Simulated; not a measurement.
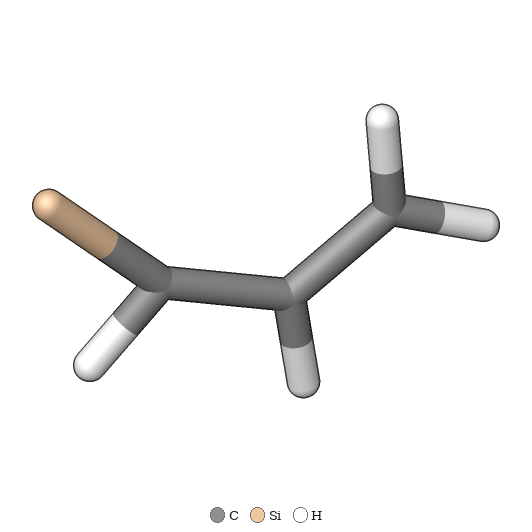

Computed geometry: PBE0-D4/def2-TZVP optimisation. No frequency run is at hand to confirm it as a minimum. Properties computed with RKS r2SCAN-D4/def2-TZVPP.

### Give the dispersion correction at this level.

−4.0 kJ/mol.

The r2SCAN-D4/def2-TZVPP run behind this (8 atoms in its input) took 2.9 s (wall time) on 2 threads of AMD EPYC 7B13. The host was shared, and the program was a development build.
